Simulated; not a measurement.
# SiNH₈F: molecular dynamics (part 1 of 5)

SiNH₈F, computed with UKS B3LYP-D4/6-31G.

It belongs to a series of runs on one base structure; here: dynamics from the highest image of the converged band. Figures and captions count atoms from 1; the log counts them from 0 in places.

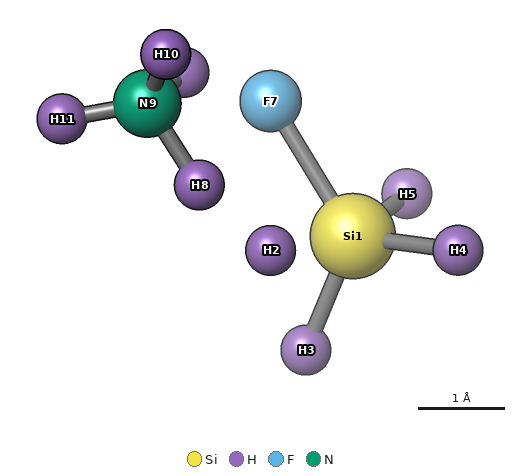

Fig. 1: The starting structure (ball-and-stick view, seen at a tilt; atoms are numbered from 1 in the order of the input).

### The input
```yaml
crystal:
  periodic: [false, false, false]
  atoms:
    - { symbol: Si, position_ang: [-0.611052, 0.935017, -1.181044] }
    - { symbol: H, position_ang: [0.408026, -0.440131, -0.860968] }
    - { symbol: H, position_ang: [-1.416877, 0.0522, -2.117072] }
    - { symbol: H, position_ang: [0.567389, 1.57968, -1.886715] }
    - { symbol: H, position_ang: [-1.551382, 2.130654, -1.053537] }
    - { symbol: H, position_ang: [0.035895, -0.228935, 1.455008] }
    - { symbol: F, position_ang: [-0.736057, 0.853997, 0.668522] }
    - { symbol: H, position_ang: [0.7216, -0.967751, 0.214713] }
    - { symbol: "N", position_ang: [0.69232, -1.060545, 1.345275] }
    - { symbol: H, position_ang: [1.607621, -0.911484, 1.767326] }
    - { symbol: H, position_ang: [0.282516, -1.942601, 1.648793] }
magnetization:
  spin_polarized: true
basis:
  gaussian: { orbitals: "6-31G" }
hamiltonian:
  xc: b3lyp
  dispersion: d4
md:
  timestep: 0.5
  n_steps: 200
  ensemble: nve
  temperature: 100.0
  initial_velocities: maxwell_boltzmann
  seed: 9868
```

Run on 1 thread of AMD EPYC (Zen 5), 128 GiB of memory available, shared host.

Launched with:
```bash
dft run input.yaml --threads 1 --pin off --max-ram 2048MiB --backend cpu --events-out ev --progress --plain --runs-dir out
```

### Log
```
Engine: dft, x86_64-unknown-linux-gnu
Functional definition: B3LYP
  parameter a0 = 0.2
  parameter ax = 0.72
  parameter ac = 0.81
  exchange = (1 - a0 - ax)*slater_x + ax*b88_x + a0*exact_x
  correlation = (1 - ac)*vwn_rpa_c + ac*lyp_c
660 factors; integrals over basis functions are off by at most 3.9e-4 eV
mean field evaluation 1: about -12208.0703 eV, gradient 3.4e1 eV
mean field evaluation 2: about -12204.2871 eV, gradient 4.7e1 eV
mean field evaluation 4: about -12212.0754 eV, gradient 2.2e0 eV
mean field evaluation 8: about -12212.0940 eV, gradient 5.4e-2 eV
mean field -12212.09402186 eV, -448.7861776488 hartree, gradient 2.1e-5 eV, S^2 0.000000; 0 other end points of the search recorded, 0 dependent functions left out
the calculation of the forces begins
reference -12212.09425211 eV, -448.7861861101 hartree; 19, 19 occupied and 28, 28 virtual orbitals, 660 factors
md step     0: t =     0.00 fs  T =   100.0 K  F+E_penalty+E_count = -12212.31686780 eV  E_kin = 0.116334 eV  conserved = -12212.20053380 eV  (25 SCF iters)
these checks for a lower state are left out or cut short: starts, cluster_reference, orbital_swaps, neighbouring_geometries, increment
660 factors; integrals over basis functions are off by at most 3.9e-4 eV
mean field evaluation 16: about -12212.0913 eV, gradient 3.2e-1 eV
mean field -12212.09206092 eV, -448.7861055856 hartree, gradient 1.5e-5 eV, S^2 0.000000; 0 other end points of the search recorded, 0 dependent functions left out
the calculation of the forces begins
reference -12212.09229105 eV, -448.7861140425 hartree; 19, 19 occupied and 28, 28 virtual orbitals, 660 factors
md step     1: t =     0.50 fs  T =    98.1 K  F+E_penalty+E_count = -12212.31463927 eV  E_kin = 0.114145 eV  conserved = -12212.20049401 eV  (23 SCF iters)
[... from here on the SCF iterations and repeated set-up lines of each step are left out, up to the last step ...]
md step     2: t =     1.00 fs  T =    92.8 K  F+E_penalty+E_count = -12212.30831357 eV  E_kin = 0.107912 eV  conserved = -12212.20040167 eV  (23 SCF iters)
md step     3: t =     1.50 fs  T =    85.1 K  F+E_penalty+E_count = -12212.29931415 eV  E_kin = 0.099025 eV  conserved = -12212.20028964 eV  (23 SCF iters)
md step     4: t =     2.00 fs  T =    76.7 K  F+E_penalty+E_count = -12212.28938092 eV  E_kin = 0.089186 eV  conserved = -12212.20019458 eV  (22 SCF iters)
md step     5: t =     2.50 fs  T =    68.6 K  F+E_penalty+E_count = -12212.28000121 eV  E_kin = 0.079859 eV  conserved = -12212.20014188 eV  (23 SCF iters)
md step     6: t =     3.00 fs  T =    61.8 K  F+E_penalty+E_count = -12212.27201331 eV  E_kin = 0.071877 eV  conserved = -12212.20013630 eV  (22 SCF iters)
md step     7: t =     3.50 fs  T =    56.2 K  F+E_penalty+E_count = -12212.26552672 eV  E_kin = 0.065364 eV  conserved = -12212.20016277 eV  (22 SCF iters)
md step     8: t =     4.00 fs  T =    51.5 K  F+E_penalty+E_count = -12212.26014975 eV  E_kin = 0.059954 eV  conserved = -12212.20019589 eV  (22 SCF iters)
md step     9: t =     4.50 fs  T =    47.4 K  F+E_penalty+E_count = -12212.25538278 eV  E_kin = 0.055171 eV  conserved = -12212.20021202 eV  (22 SCF iters)
md step    10: t =     5.00 fs  T =    43.7 K  F+E_penalty+E_count = -12212.25098597 eV  E_kin = 0.050787 eV  conserved = -12212.20019927 eV  (23 SCF iters)
md step    11: t =     5.50 fs  T =    40.4 K  F+E_penalty+E_count = -12212.24716539 eV  E_kin = 0.047004 eV  conserved = -12212.20016173 eV  (23 SCF iters)
md step    12: t =     6.00 fs  T =    38.2 K  F+E_penalty+E_count = -12212.24450929 eV  E_kin = 0.044392 eV  conserved = -12212.20011734 eV  (23 SCF iters)
md step    13: t =     6.50 fs  T =    37.5 K  F+E_penalty+E_count = -12212.24370828 eV  E_kin = 0.043618 eV  conserved = -12212.20008983 eV  (23 SCF iters)
md step    14: t =     7.00 fs  T =    38.8 K  F+E_penalty+E_count = -12212.24518604 eV  E_kin = 0.045088 eV  conserved = -12212.20009777 eV  (22 SCF iters)
md step    15: t =     7.50 fs  T =    41.8 K  F+E_penalty+E_count = -12212.24881335 eV  E_kin = 0.048668 eV  conserved = -12212.20014499 eV  (22 SCF iters)
md step    16: t =     8.00 fs  T =    46.1 K  F+E_penalty+E_count = -12212.25385099 eV  E_kin = 0.053633 eV  conserved = -12212.20021799 eV  (22 SCF iters)
md step    17: t =     8.50 fs  T =    50.6 K  F+E_penalty+E_count = -12212.25916045 eV  E_kin = 0.058869 eV  conserved = -12212.20029183 eV  (22 SCF iters)
md step    18: t =     9.00 fs  T =    54.4 K  F+E_penalty+E_count = -12212.26359198 eV  E_kin = 0.063251 eV  conserved = -12212.20034124 eV  (23 SCF iters)
md step    19: t =     9.50 fs  T =    56.8 K  F+E_penalty+E_count = -12212.26637694 eV  E_kin = 0.066025 eV  conserved = -12212.20035171 eV  (22 SCF iters)
md step    20: t =    10.00 fs  T =    57.6 K  F+E_penalty+E_count = -12212.26735309 eV  E_kin = 0.067028 eV  conserved = -12212.20032541 eV  (23 SCF iters)
md step    21: t =    10.50 fs  T =    57.3 K  F+E_penalty+E_count = -12212.26692937 eV  E_kin = 0.066650 eV  conserved = -12212.20027980 eV  (22 SCF iters)
md step    22: t =    11.00 fs  T =    56.4 K  F+E_penalty+E_count = -12212.26581441 eV  E_kin = 0.065575 eV  conserved = -12212.20023899 eV  (26 SCF iters)
md step    23: t =    11.50 fs  T =    55.4 K  F+E_penalty+E_count = -12212.26464331 eV  E_kin = 0.064422 eV  conserved = -12212.20022161 eV  (22 SCF iters)
md step    24: t =    12.00 fs  T =    54.5 K  F+E_penalty+E_count = -12212.26368895 eV  E_kin = 0.063457 eV  conserved = -12212.20023172 eV  (22 SCF iters)
md step    25: t =    12.50 fs  T =    53.8 K  F+E_penalty+E_count = -12212.26279749 eV  E_kin = 0.062540 eV  conserved = -12212.20025781 eV  (23 SCF iters)
md step    26: t =    13.00 fs  T =    52.7 K  F+E_penalty+E_count = -12212.26156486 eV  E_kin = 0.061285 eV  conserved = -12212.20027987 eV  (22 SCF iters)
md step    27: t =    13.50 fs  T =    51.0 K  F+E_penalty+E_count = -12212.25964540 eV  E_kin = 0.059365 eV  conserved = -12212.20028032 eV  (23 SCF iters)
md step    28: t =    14.00 fs  T =    48.8 K  F+E_penalty+E_count = -12212.25702751 eV  E_kin = 0.056775 eV  conserved = -12212.20025223 eV  (23 SCF iters)
md step    29: t =    14.50 fs  T =    46.4 K  F+E_penalty+E_count = -12212.25414418 eV  E_kin = 0.053942 eV  conserved = -12212.20020239 eV  (23 SCF iters)
md step    30: t =    15.00 fs  T =    44.4 K  F+E_penalty+E_count = -12212.25176882 eV  E_kin = 0.051620 eV  conserved = -12212.20014872 eV  (22 SCF iters)
md step    31: t =    15.50 fs  T =    43.5 K  F+E_penalty+E_count = -12212.25073496 eV  E_kin = 0.050621 eV  conserved = -12212.20011351 eV  (22 SCF iters)
md step    32: t =    16.00 fs  T =    44.2 K  F+E_penalty+E_count = -12212.25158757 eV  E_kin = 0.051473 eV  conserved = -12212.20011442 eV  (22 SCF iters)
md step    33: t =    16.50 fs  T =    46.5 K  F+E_penalty+E_count = -12212.25430826 eV  E_kin = 0.054152 eV  conserved = -12212.20015622 eV  (22 SCF iters)
md step    34: t =    17.00 fs  T =    49.9 K  F+E_penalty+E_count = -12212.25824240 eV  E_kin = 0.058015 eV  conserved = -12212.20022717 eV  (22 SCF iters)
md step    35: t =    17.50 fs  T =    53.3 K  F+E_penalty+E_count = -12212.26228385 eV  E_kin = 0.061981 eV  conserved = -12212.20030235 eV  (22 SCF iters)
md step    36: t =    18.00 fs  T =    55.8 K  F+E_penalty+E_count = -12212.26526329 eV  E_kin = 0.064910 eV  conserved = -12212.20035333 eV  (23 SCF iters)
md step    37: t =    18.50 fs  T =    56.8 K  F+E_penalty+E_count = -12212.26638925 eV  E_kin = 0.066029 eV  conserved = -12212.20036037 eV  (23 SCF iters)
md step    38: t =    19.00 fs  T =    56.1 K  F+E_penalty+E_count = -12212.26555291 eV  E_kin = 0.065231 eV  conserved = -12212.20032175 eV  (22 SCF iters)
md step    39: t =    19.50 fs  T =    54.2 K  F+E_penalty+E_count = -12212.26335345 eV  E_kin = 0.063098 eV  conserved = -12212.20025549 eV  (23 SCF iters)
md step    40: t =    20.00 fs  T =    52.1 K  F+E_penalty+E_count = -12212.26081621 eV  E_kin = 0.060624 eV  conserved = -12212.20019252 eV  (24 SCF iters)
md step    41: t =    20.50 fs  T =    50.5 K  F+E_penalty+E_count = -12212.25891492 eV  E_kin = 0.058753 eV  conserved = -12212.20016240 eV  (22 SCF iters)
md step    42: t =    21.00 fs  T =    49.8 K  F+E_penalty+E_count = -12212.25811605 eV  E_kin = 0.057937 eV  conserved = -12212.20017888 eV  (23 SCF iters)
md step    43: t =    21.50 fs  T =    49.8 K  F+E_penalty+E_count = -12212.25816621 eV  E_kin = 0.057933 eV  conserved = -12212.20023309 eV  (22 SCF iters)
md step    44: t =    22.00 fs  T =    49.8 K  F+E_penalty+E_count = -12212.25822835 eV  E_kin = 0.057931 eV  conserved = -12212.20029773 eV  (23 SCF iters)
md step    45: t =    22.50 fs  T =    49.0 K  F+E_penalty+E_count = -12212.25729976 eV  E_kin = 0.056959 eV  conserved = -12212.20034074 eV  (23 SCF iters)
md step    46: t =    23.00 fs  T =    46.7 K  F+E_penalty+E_count = -12212.25470780 eV  E_kin = 0.054368 eV  conserved = -12212.20033966 eV  (26 SCF iters)
md step    47: t =    23.50 fs  T =    43.1 K  F+E_penalty+E_count = -12212.25045940 eV  E_kin = 0.050168 eV  conserved = -12212.20029105 eV  (23 SCF iters)
md step    48: t =    24.00 fs  T =    38.8 K  F+E_penalty+E_count = -12212.24529982 eV  E_kin = 0.045089 eV  conserved = -12212.20021084 eV  (22 SCF iters)
md step    49: t =    24.50 fs  T =    34.7 K  F+E_penalty+E_count = -12212.24046824 eV  E_kin = 0.040341 eV  conserved = -12212.20012747 eV  (23 SCF iters)
md step    50: t =    25.00 fs  T =    32.0 K  F+E_penalty+E_count = -12212.23725657 eV  E_kin = 0.037186 eV  conserved = -12212.20007045 eV  (23 SCF iters)
md step    51: t =    25.50 fs  T =    31.4 K  F+E_penalty+E_count = -12212.23655137 eV  E_kin = 0.036493 eV  conserved = -12212.20005834 eV  (23 SCF iters)
md step    52: t =    26.00 fs  T =    33.1 K  F+E_penalty+E_count = -12212.23854264 eV  E_kin = 0.038451 eV  conserved = -12212.20009203 eV  (23 SCF iters)
md step    53: t =    26.50 fs  T =    36.6 K  F+E_penalty+E_count = -12212.24270973 eV  E_kin = 0.042555 eV  conserved = -12212.20015489 eV  (23 SCF iters)
md step    54: t =    27.00 fs  T =    41.1 K  F+E_penalty+E_count = -12212.24807785 eV  E_kin = 0.047857 eV  conserved = -12212.20022074 eV  (22 SCF iters)
md step    55: t =    27.50 fs  T =    45.9 K  F+E_penalty+E_count = -12212.25362443 eV  E_kin = 0.053359 eV  conserved = -12212.20026511 eV  (23 SCF iters)
md step    56: t =    28.00 fs  T =    50.2 K  F+E_penalty+E_count = -12212.25865869 eV  E_kin = 0.058383 eV  conserved = -12212.20027551 eV  (22 SCF iters)
md step    57: t =    28.50 fs  T =    53.9 K  F+E_penalty+E_count = -12212.26301503 eV  E_kin = 0.062759 eV  conserved = -12212.20025653 eV  (22 SCF iters)
md step    58: t =    29.00 fs  T =    57.4 K  F+E_penalty+E_count = -12212.26698103 eV  E_kin = 0.066754 eV  conserved = -12212.20022740 eV  (22 SCF iters)
md step    59: t =    29.50 fs  T =    60.8 K  F+E_penalty+E_count = -12212.27099878 eV  E_kin = 0.070786 eV  conserved = -12212.20021259 eV  (23 SCF iters)
md step    60: t =    30.00 fs  T =    64.5 K  F+E_penalty+E_count = -12212.27528984 eV  E_kin = 0.075062 eV  conserved = -12212.20022828 eV  (22 SCF iters)
md step    61: t =    30.50 fs  T =    68.2 K  F+E_penalty+E_count = -12212.27960748 eV  E_kin = 0.079335 eV  conserved = -12212.20027285 eV  (22 SCF iters)
md step    62: t =    31.00 fs  T =    71.3 K  F+E_penalty+E_count = -12212.28326120 eV  E_kin = 0.082934 eV  conserved = -12212.20032709 eV  (22 SCF iters)
md step    63: t =    31.50 fs  T =    73.1 K  F+E_penalty+E_count = -12212.28541240 eV  E_kin = 0.085048 eV  conserved = -12212.20036416 eV  (22 SCF iters)
md step    64: t =    32.00 fs  T =    73.2 K  F+E_penalty+E_count = -12212.28548952 eV  E_kin = 0.085127 eV  conserved = -12212.20036292 eV  (22 SCF iters)
md step    65: t =    32.50 fs  T =    71.5 K  F+E_penalty+E_count = -12212.28351390 eV  E_kin = 0.083195 eV  conserved = -12212.20031868 eV  (23 SCF iters)
md step    66: t =    33.00 fs  T =    68.7 K  F+E_penalty+E_count = -12212.28017861 eV  E_kin = 0.079935 eV  conserved = -12212.20024383 eV  (22 SCF iters)
md step    67: t =    33.50 fs  T =    65.7 K  F+E_penalty+E_count = -12212.27665280 eV  E_kin = 0.076489 eV  conserved = -12212.20016347 eV  (22 SCF iters)
md step    68: t =    34.00 fs  T =    63.7 K  F+E_penalty+E_count = -12212.27419412 eV  E_kin = 0.074090 eV  conserved = -12212.20010429 eV  (22 SCF iters)
md step    69: t =    34.50 fs  T =    63.3 K  F+E_penalty+E_count = -12212.27373093 eV  E_kin = 0.073646 eV  conserved = -12212.20008466 eV  (23 SCF iters)
md step    70: t =    35.00 fs  T =    64.9 K  F+E_penalty+E_count = -12212.27557394 eV  E_kin = 0.075466 eV  conserved = -12212.20010795 eV  (25 SCF iters)
md step    71: t =    35.50 fs  T =    68.1 K  F+E_penalty+E_count = -12212.27936101 eV  E_kin = 0.079199 eV  conserved = -12212.20016209 eV  (22 SCF iters)
md step    72: t =    36.00 fs  T =    72.2 K  F+E_penalty+E_count = -12212.28424408 eV  E_kin = 0.084019 eV  conserved = -12212.20022518 eV  (22 SCF iters)
md step    73: t =    36.50 fs  T =    76.5 K  F+E_penalty+E_count = -12212.28923434 eV  E_kin = 0.088961 eV  conserved = -12212.20027378 eV  (23 SCF iters)
md step    74: t =    37.00 fs  T =    80.2 K  F+E_penalty+E_count = -12212.29357016 eV  E_kin = 0.093278 eV  conserved = -12212.20029179 eV  (25 SCF iters)
md step    75: t =    37.50 fs  T =    83.1 K  F+E_penalty+E_count = -12212.29697000 eV  E_kin = 0.096694 eV  conserved = -12212.20027646 eV  (24 SCF iters)
md step    76: t =    38.00 fs  T =    85.5 K  F+E_penalty+E_count = -12212.29967656 eV  E_kin = 0.099437 eV  conserved = -12212.20023913 eV  (25 SCF iters)
md step    77: t =    38.50 fs  T =    87.7 K  F+E_penalty+E_count = -12212.30227804 eV  E_kin = 0.102077 eV  conserved = -12212.20020067 eV  (25 SCF iters)
md step    78: t =    39.00 fs  T =    90.4 K  F+E_penalty+E_count = -12212.30538210 eV  E_kin = 0.105200 eV  conserved = -12212.20018206 eV  (25 SCF iters)
md step    79: t =    39.50 fs  T =    93.8 K  F+E_penalty+E_count = -12212.30929114 eV  E_kin = 0.109097 eV  conserved = -12212.20019393 eV  (25 SCF iters)
md step    80: t =    40.00 fs  T =    97.7 K  F+E_penalty+E_count = -12212.31383679 eV  E_kin = 0.113606 eV  conserved = -12212.20023120 eV  (25 SCF iters)
md step    81: t =    40.50 fs  T =   101.6 K  F+E_penalty+E_count = -12212.31845466 eV  E_kin = 0.118179 eV  conserved = -12212.20027597 eV  (26 SCF iters)
md step    82: t =    41.00 fs  T =   105.0 K  F+E_penalty+E_count = -12212.32245798 eV  E_kin = 0.122151 eV  conserved = -12212.20030709 eV  (25 SCF iters)
md step    83: t =    41.50 fs  T =   107.5 K  F+E_penalty+E_count = -12212.32536912 eV  E_kin = 0.125060 eV  conserved = -12212.20030942 eV  (26 SCF iters)
md step    84: t =    42.00 fs  T =   109.1 K  F+E_penalty+E_count = -12212.32715405 eV  E_kin = 0.126873 eV  conserved = -12212.20028107 eV  (26 SCF iters)
md step    85: t =    42.50 fs  T =   110.0 K  F+E_penalty+E_count = -12212.32825382 eV  E_kin = 0.128020 eV  conserved = -12212.20023382 eV  (26 SCF iters)
md step    86: t =    43.00 fs  T =   111.1 K  F+E_penalty+E_count = -12212.32940239 eV  E_kin = 0.129214 eV  conserved = -12212.20018840 eV  (25 SCF iters)
md step    87: t =    43.50 fs  T =   112.7 K  F+E_penalty+E_count = -12212.33130731 eV  E_kin = 0.131142 eV  conserved = -12212.20016529 eV  (25 SCF iters)
md step    88: t =    44.00 fs  T =   115.3 K  F+E_penalty+E_count = -12212.33433394 eV  E_kin = 0.134159 eV  conserved = -12212.20017534 eV  (23 SCF iters)
md step    89: t =    44.50 fs  T =   118.7 K  F+E_penalty+E_count = -12212.33833913 eV  E_kin = 0.138125 eV  conserved = -12212.20021435 eV  (26 SCF iters)
md step    90: t =    45.00 fs  T =   122.5 K  F+E_penalty+E_count = -12212.34273872 eV  E_kin = 0.142474 eV  conserved = -12212.20026455 eV  (25 SCF iters)
md step    91: t =    45.50 fs  T =   125.9 K  F+E_penalty+E_count = -12212.34678469 eV  E_kin = 0.146483 eV  conserved = -12212.20030216 eV  (26 SCF iters)
md step    92: t =    46.00 fs  T =   128.6 K  F+E_penalty+E_count = -12212.34992951 eV  E_kin = 0.149621 eV  conserved = -12212.20030838 eV  (25 SCF iters)
md step    93: t =    46.50 fs  T =   130.5 K  F+E_penalty+E_count = -12212.35211094 eV  E_kin = 0.151832 eV  conserved = -12212.20027867 eV  (26 SCF iters)
md step    94: t =    47.00 fs  T =   132.0 K  F+E_penalty+E_count = -12212.35382027 eV  E_kin = 0.153595 eV  conserved = -12212.20022554 eV  (25 SCF iters)
md step    95: t =    47.50 fs  T =   133.9 K  F+E_penalty+E_count = -12212.35590480 eV  E_kin = 0.155731 eV  conserved = -12212.20017382 eV  (26 SCF iters)
md step    96: t =    48.00 fs  T =   136.7 K  F+E_penalty+E_count = -12212.35917341 eV  E_kin = 0.159022 eV  conserved = -12212.20015108 eV  (24 SCF iters)
md step    97: t =    48.50 fs  T =   140.8 K  F+E_penalty+E_count = -12212.36397430 eV  E_kin = 0.163802 eV  conserved = -12212.20017264 eV  (25 SCF iters)
md step    98: t =    49.00 fs  T =   145.9 K  F+E_penalty+E_count = -12212.36996339 eV  E_kin = 0.169731 eV  conserved = -12212.20023212 eV  (25 SCF iters)
md step    99: t =    49.50 fs  T =   151.2 K  F+E_penalty+E_count = -12212.37620561 eV  E_kin = 0.175903 eV  conserved = -12212.20030302 eV  (25 SCF iters)
md step   100: t =    50.00 fs  T =   155.8 K  F+E_penalty+E_count = -12212.38158480 eV  E_kin = 0.181233 eV  conserved = -12212.20035132 eV  (25 SCF iters)
md step   101: t =    50.50 fs  T =   159.0 K  F+E_penalty+E_count = -12212.38532797 eV  E_kin = 0.184975 eV  conserved = -12212.20035277 eV  (25 SCF iters)
md step   102: t =    51.00 fs  T =   160.8 K  F+E_penalty+E_count = -12212.38738175 eV  E_kin = 0.187077 eV  conserved = -12212.20030489 eV  (25 SCF iters)
md step   103: t =    51.50 fs  T =   161.8 K  F+E_penalty+E_count = -12212.38845445 eV  E_kin = 0.188226 eV  conserved = -12212.20022818 eV  (23 SCF iters)
md step   104: t =    52.00 fs  T =   162.9 K  F+E_penalty+E_count = -12212.38970388 eV  E_kin = 0.189548 eV  conserved = -12212.20015601 eV  (25 SCF iters)
md step   105: t =    52.50 fs  T =   165.1 K  F+E_penalty+E_count = -12212.39222397 eV  E_kin = 0.192104 eV  conserved = -12212.20011960 eV  (25 SCF iters)
md step   106: t =    53.00 fs  T =   168.9 K  F+E_penalty+E_count = -12212.39657070 eV  E_kin = 0.196438 eV  conserved = -12212.20013244 eV  (25 SCF iters)
md step   107: t =    53.50 fs  T =   174.0 K  F+E_penalty+E_count = -12212.40254957 eV  E_kin = 0.202364 eV  conserved = -12212.20018564 eV  (25 SCF iters)
md step   108: t =    54.00 fs  T =   179.7 K  F+E_penalty+E_count = -12212.40934911 eV  E_kin = 0.209096 eV  conserved = -12212.20025261 eV  (25 SCF iters)
md step   109: t =    54.50 fs  T =   185.4 K  F+E_penalty+E_count = -12212.41594779 eV  E_kin = 0.215646 eV  conserved = -12212.20030205 eV  (25 SCF iters)
md step   110: t =    55.00 fs  T =   190.2 K  F+E_penalty+E_count = -12212.42160128 eV  E_kin = 0.221291 eV  conserved = -12212.20031050 eV  (25 SCF iters)
md step   111: t =    55.50 fs  T =   194.2 K  F+E_penalty+E_count = -12212.42620186 eV  E_kin = 0.225929 eV  conserved = -12212.20027325 eV  (25 SCF iters)
md step   112: t =    56.00 fs  T =   197.8 K  F+E_penalty+E_count = -12212.43035712 eV  E_kin = 0.230153 eV  conserved = -12212.20020460 eV  (26 SCF iters)
md step   113: t =    56.50 fs  T =   202.0 K  F+E_penalty+E_count = -12212.43515917 eV  E_kin = 0.235025 eV  conserved = -12212.20013384 eV  (25 SCF iters)
```

Timing: the B3LYP-D4/6-31G dynamics run behind this (11 atoms in its input) took 4.2 min on one thread of AMD EPYC 9R45 (Zen 5). The machine was shared, so the time is rough. The program was a development build.
